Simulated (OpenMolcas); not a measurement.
**SnSe (SMILES [Se][Sn]): an attempt with OpenMolcas**

Wanted: the energy of SnSe.

The results are computed with OpenMolcas 26.06.

6 further runs of the same task are left out: 2 that didn't finish, 4 set aside as unsound or not needed.

### 1 The system as given

SnSe: 2 atoms, total charge 0, spin state singlet. As SMILES, `[Se][Sn]`. Geometry: a GFN2-xTB relaxation, a rough one for these elements and not checked as a minimum.

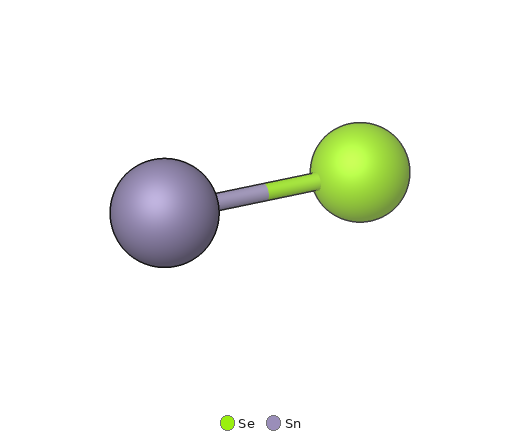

The structure, seen from a chosen angle (selenium green, tin purple).

### 2 The job

Input file test.inp:

```
&GATEWAY
 XBAS
 Se.LANL2DZ
 Sn.LANL2DZ
 End of Basis
 ZMAT
 Se1
 Sn2 1 2.33834
 End of ZMAT

&SEWARD

&SCF
 Charge=1
 PrOrbitals=1 1

&MOTRA
 Frozen=0

&GUGA
 Electrons=10
 Spin=1
 Inactive=5
 Active=0
 CIAll=1

&CPF
 ACPF
```

Command:

```
$ export MOLCAS_MEM=1860
$ pymolcas test.inp > test.log
```

Output:

```text
--- Start Module: gateway ---

                                              &GATEWAY

                       available to each process: 1.9 GB of memory, 1 thread

++    Symmetry information:
      ---------------------

                    Character Table for C1

                             E
                    a        1  x, y, xy, Rz, z, xz, Ry, yz, Rx, I
--

++    Basis set information:
      ----------------------

      Basis set label: SE.LANL2DZ....ECP.

      Electronic valence basis set:
      ------------------
      Associated Effective Charge   6.000000 au
      Associated Actual Charge     34.000000 au
      Nuclear Model: Point charge

      Shell  nPrim  nBasis  Cartesian Spherical Contaminant
         s       3       2        X
         p       3       2        X

      Pseudo Potential specification:
      =======================================

      Number of Core Electrons:  28

      Potential  nTerms
           H       5
         s-H       5
         p-H       5
         d-H       5

      Effective Core Potential specification:
      =======================================

      Basis set label: SN.LANL2DZ....ECP.

      Electronic valence basis set:
      ------------------
      Associated Effective Charge   4.000000 au
      Associated Actual Charge     50.000000 au
      Nuclear Model: Point charge

      Shell  nPrim  nBasis  Cartesian Spherical Contaminant
         s       3       2        X
         p       3       2        X

      Pseudo Potential specification:
      =======================================

      Number of Core Electrons:  46

      Potential  nTerms
           H       5
         s-H       5
         p-H       5
         d-H       5

      Effective Core Potential specification:
      =======================================
--

++    Molecular structure info:
      -------------------------

                    ************************************************
                    **** Cartesian Coordinates / bohr, angstrom ****
                    ************************************************

     Center  Label                x              y              z                     x              y              z
        1      SE1              0.000000       0.000000       0.000000              0.000000       0.000000       0.000000
        2      SN2              0.000000       0.000000       4.418822              0.000000       0.000000       2.338340
--

            Nuclear Potential Energy              5.43131155 au

--- Stop Module: gateway /rc=_RC_ALL_IS_WELL_ ---

--- Start Module: seward ---

                                              &SEWARD

                       available to each process: 1.9 GB of memory, 1 thread

               SEWARD will generate:
                  Multipole Moment integrals up to order  2
                  Kinetic Energy integrals
                  Nuclear Attraction integrals (point charge)
                  One-Electron Hamiltonian integrals modified with ECP contributions
                  Velocity integrals
                  Pseudo Potential integrals
                  Orbital angular momentum around (  0.0000   0.0000   2.6515 )
                  Velocity quadrupole around (  0.0000   0.0000   2.6515 )
                  Two-Electron Repulsion integrals

                   Integrals are discarded if absolute value <: 1.00E-14
                   Integral cutoff threshold is set to       <: 1.00E-16

            Nuclear Potential Energy              5.43131155 au

      Basis set specifications :
      Symmetry species         a
      Basis functions           16

--- Stop Module: seward /rc=_RC_ALL_IS_WELL_ ---

--- Start Module: scf ---

                                                &SCF

                       available to each process: 1.9 GB of memory, 1 thread

++    Input section:
      --------------

      Header of the integral files:

      Cartesian coordinates in angstrom:
      -----------------------------------------------------
      No.  Label        X            Y            Z
      -----------------------------------------------------
       1   SE1        0.00000000   0.00000000   0.00000000
       2   SN2        0.00000000   0.00000000   2.33834000
      -----------------------------------------------------
      Nuclear repulsion energy =    5.43131155
--

++    Orbital specifications:
      -----------------------

      Symmetry species               1
                                     a
      Frozen orbitals                0
 WrInp: Error in definition of molecular charge!
 Current implementation only allows double occupations.
 Tot_Charge    :   1.0000000000000000
 Tot_El_Charge :  -9.0000000000000000
 Tot_Nuc_Charge:   10.000000000000000

--- Stop Module: scf /rc=-6 ---

.########################.
.# Non-zero return code #.
.########################.

    Timing: Wall=0.99 User=0.69 System=0.30
```

Wall time 1.2 s (1 thread of Arm Neoverse V1, shared host); peak memory 0.37 GiB.

### 3 Reading the log

The run ended with an error.

The telling line is `WrInp: Error in definition of molecular charge`. Cause: the electron count doesn't fit the spin or reference typed: an even count needs an odd multiplicity, an odd count an even one. To mend it: change of charge default in place of 1.
